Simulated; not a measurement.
C₃H₉NOSi: several calculations on one system

**1. Relaxation**

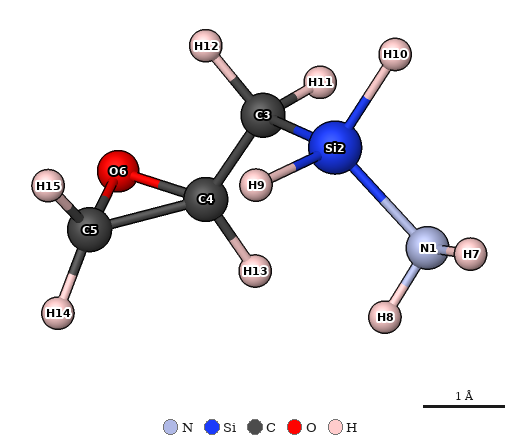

C₃H₉NOSi, before the relaxation. A ball-and-stick model, seen at a tilt.

The run was meant to prepare an end point of a later path (torsion) calculation, from a guessed geometry; whether the relaxed structure still is that end point isn't judged here.

These are results of RKS PBE-D4/cc-pVDZ, not measurements.

Input file:
```yaml
crystal:
  periodic: [false, false, false]
  atoms:
    - { symbol: "N", position_ang: [0.3323, -2.3274, -0.7078] }
    - { symbol: Si, position_ang: [1.1621, -1.0438, 0.0356] }
    - { symbol: C, position_ang: [0.5949, 0.6563, -0.534] }
    - { symbol: C, position_ang: [-0.756, 0.9672, -0.3391] }
    - { symbol: C, position_ang: [-1.3565, 1.5917, 0.9049] }
    - { symbol: O, position_ang: [-1.1266, 2.3751, -0.2725] }
    - { symbol: H, position_ang: [0.7458, -3.1742, -0.4989] }
    - { symbol: H, position_ang: [-0.6132, -2.312, -0.3305] }
    - { symbol: H, position_ang: [0.9334, -1.2109, 1.5256] }
    - { symbol: H, position_ang: [2.5926, -1.2896, -0.2412] }
    - { symbol: H, position_ang: [0.8554, 0.7677, -1.5633] }
    - { symbol: H, position_ang: [1.254, 1.4072, 0.0263] }
    - { symbol: H, position_ang: [-1.5369, 0.3694, -0.9544] }
    - { symbol: H, position_ang: [-2.4141, 1.4247, 1.2185] }
    - { symbol: H, position_ang: [-0.6889, 1.7479, 1.7602] }
basis:
  gaussian: { orbitals: cc-pVDZ }
hamiltonian:
  xc: pbe
  dispersion: d4
relax:
  f_tol: 0.015
  max_steps: 40
```

Run as
```bash
dft run input.yaml --threads 2 --pin off --max-ram 3072MiB --backend cpu --events-out ev --progress --plain --runs-dir out
```

Q: Where does the relaxation end?

A: H9 moves most after the best rigid fit: 0.31 Å. By element the largest moves are H 0.31 Å, N 0.15 Å, O 0.11 Å, Si 0.10 Å, C 0.10 Å. Near-neighbour distances that change, for instance: C3–C4 1.400 → 1.510 Å, N1–Si2 1.700 → 1.774 Å, N1–H7 0.965 → 1.028 Å, C4–H13 1.160 → 1.108 Å. Bond angles that change, for instance: N1–Si2–H9 105.8° → 115.8°, Si2–N1–H8 106.3° → 114.4°, N1–Si2–C3 113.8° → 108.4°. After 9 geometry steps the energy has fallen by 15.1 kcal/mol. The largest force component goes from 5.5 to 0.012 eV/Å.

The structure at the end:

```xyz
15

N     0.2109   -2.2474   -0.6827
Si    1.2005   -1.0192    0.1284
C     0.6869    0.6933   -0.5253
C    -0.7911    0.9550   -0.3567
C    -1.3526    1.4895    0.9023
O    -1.2228    2.3310   -0.2595
H     0.5649   -3.2052   -0.5653
H    -0.7758   -2.2578   -0.3932
H     1.1023   -0.9855    1.6462
H     2.6318   -1.3231   -0.2451
H     0.9702    0.7637   -1.5969
H     1.2627    1.4688    0.0233
H    -1.4563    0.3286   -0.9838
H    -2.3876    1.2369    1.1993
H    -0.6657    1.7209    1.7383
```

The end point in the same view:

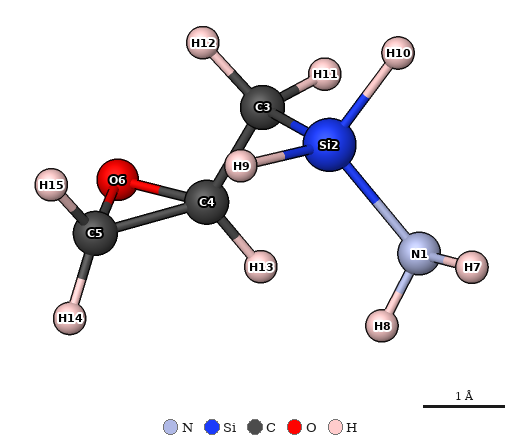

**2. Relaxation**

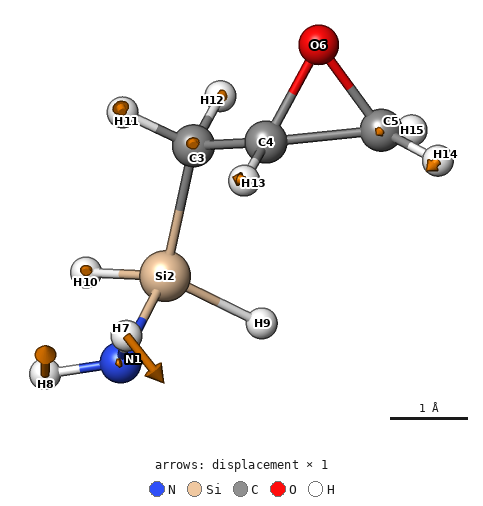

This is a relaxation of C₃H₉NOSi. The starting structure is drawn; orange arrows show the displacements, at their true length. The two geometries are superimposed by the best rigid fit.

The picture is a ball-and-stick view, seen from a free direction.

The run was meant to prepare an end point of a later path (torsion) calculation, from a guessed geometry; whether the relaxed structure still is that end point isn't judged here.

These are results of RKS PBE-D4/cc-pVDZ, not measurements.

Input
```yaml
crystal:
  periodic: [false, false, false]
  atoms:
    - { symbol: "N", position_ang: [0.3323, -2.3274, -0.7078] }
    - { symbol: Si, position_ang: [1.1621, -1.0438, 0.0356] }
    - { symbol: C, position_ang: [2.46932, -1.59918, 1.26817] }
    - { symbol: C, position_ang: [3.48873, -2.42285, 0.7763] }
    - { symbol: C, position_ang: [4.79476, -1.95598, 0.16436] }
    - { symbol: O, position_ang: [4.74931, -2.45406, 1.50701] }
    - { symbol: H, position_ang: [0.7458, -3.1742, -0.4989] }
    - { symbol: H, position_ang: [-0.6132, -2.312, -0.3305] }
    - { symbol: H, position_ang: [1.79489, -0.25161, -1.09238] }
    - { symbol: H, position_ang: [0.11406, -0.20638, 0.65504] }
    - { symbol: H, position_ang: [1.97557, -2.07139, 2.0885] }
    - { symbol: H, position_ang: [2.91743, -0.63736, 1.6998] }
    - { symbol: H, position_ang: [3.19377, -3.48928, 0.42775] }
    - { symbol: H, position_ang: [5.35898, -2.55219, -0.59125] }
    - { symbol: H, position_ang: [4.92587, -0.87667, 0.02461] }
basis:
  gaussian: { orbitals: cc-pVDZ }
hamiltonian:
  xc: pbe
  dispersion: d4
relax:
  f_tol: 0.015
  max_steps: 40
```

Launched with:
```bash
dft run input.yaml --threads 2 --pin off --max-ram 3072MiB --backend cpu --events-out ev --progress --plain --runs-dir out
```

Q: Atoms of which element are displaced furthest, and by how much?

A: Hydrogen: up to 0.82 Å, against 0.17 Å for carbon.

Q: What did the optimiser do to the structure, and how much energy did it gain?

A: After 13 accepted moves (14 points after the start) the energy has fallen by 0.686 eV. Largest force component: 3.7 eV/Å at the start, 0.0027 eV/Å at the end. The line search rejected the trial step at point 4 of the run, counted from 0. The forces were under the threshold at step 11 (counted from 0), but the run went on from there. H7 moves most after the best rigid fit: 0.82 Å. By element the largest moves are H 0.82 Å, C 0.17 Å, N 0.08 Å, O 0.07 Å, Si 0.06 Å. Some distances before and after: C3–C4 1.400 → 1.509 Å, N1–Si2 1.700 → 1.769 Å, N1–H7 0.965 → 1.027 Å, C4–H13 1.160 → 1.108 Å. Bond angles that change, for instance: Si2–N1–H8 106.3° → 115.4°, C5–C4–H13 112.4° → 117.0°, C3–Si2–H10 112.7° → 108.1°. Among other motions, torsion angles change about N1–Si2 by about 50°.

**3. Path**

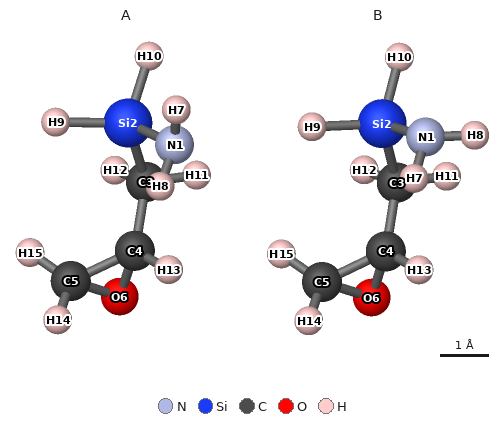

The two relaxed end points of a path for C$_{3}$H$_{9}$NOSi. Style: ball-and-stick. Shown from a free direction.

The calculation used RKS PBE-D4/cc-pVDZ.

Set-up: 5 movable images; climbing image; force threshold 0.03 eV/Å; iteration limit 60.

Start:
```xyz
15

N     0.2132   -2.2473   -0.6826
Si    1.2006   -1.0188    0.1308
C     0.6877    0.6936   -0.5237
C    -0.7907    0.9547   -0.3582
C    -1.3550    1.4888    0.8997
O    -1.2231    2.3306   -0.2617
H     0.5672   -3.2049   -0.5645
H    -0.7741   -2.2580   -0.3952
H     1.0992   -0.9853    1.6484
H     2.6328   -1.3221   -0.2398
H     0.9733    0.7643   -1.5947
H     1.2621    1.4692    0.0261
H    -1.4543    0.3282   -0.9868
H    -2.3906    1.2359    1.1944
H    -0.6700    1.7204    1.7371
```

End:
```xyz
15

N     0.3528   -2.4669   -0.4157
Si    1.2250   -1.0377    0.1550
C     0.6498    0.6572   -0.5251
C    -0.8210    0.9026   -0.2953
C    -1.3272    1.5294    0.9435
O    -1.2873    2.2705   -0.2911
H    -0.6298   -2.5226   -0.1223
H     0.3863   -2.6284   -1.4295
H     1.0661   -1.0246    1.6570
H     2.6755   -1.2271   -0.2203
H     0.8831    0.7100   -1.6114
H     1.2461    1.4545   -0.0303
H    -1.5034    0.2050   -0.8209
H    -2.3360    1.2782    1.3205
H    -0.6019    1.8491    1.7154
```

### What barrier does the band find between them, and by what path?

The highest point, image 3, lies 0.067 eV above the start and 0.054 eV above the end; the end is at +0.012 eV relative to the start. The motion is a rotation about the N1–Si2 bond by about 130°. No bond forms or breaks between the ends. Among the angles between lasting bonds that change up to the highest image: N1–Si2–H9 115.8° → 110.4°, N1–Si2–H10 106.0° → 110.9°. The band converged in 10 iterations. The largest component of the band force went from 20 to 0.021 eV/Å. The climbing image converged on the top of the path. Its vibrational analysis gives one imaginary mode (198i cm⁻¹), as a transition state must have.

Energies of the converged images:

```
image  path (Å)  E (eV)
    0      0.00   0.000
    1      0.58   0.008
    2      1.15   0.041
    3      1.73   0.067
    4      2.17   0.052
    5      2.60   0.025
    6      3.04   0.012
```

The geometry at the top of the path:

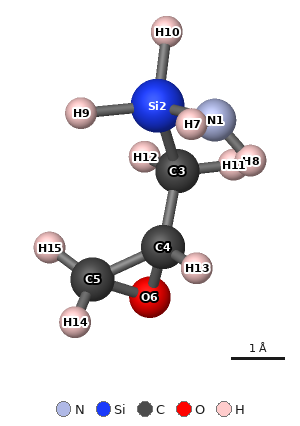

The run took 3 min on 2 threads of Arm Neoverse V1, with other jobs on the host, peak memory 0.19 GiB.
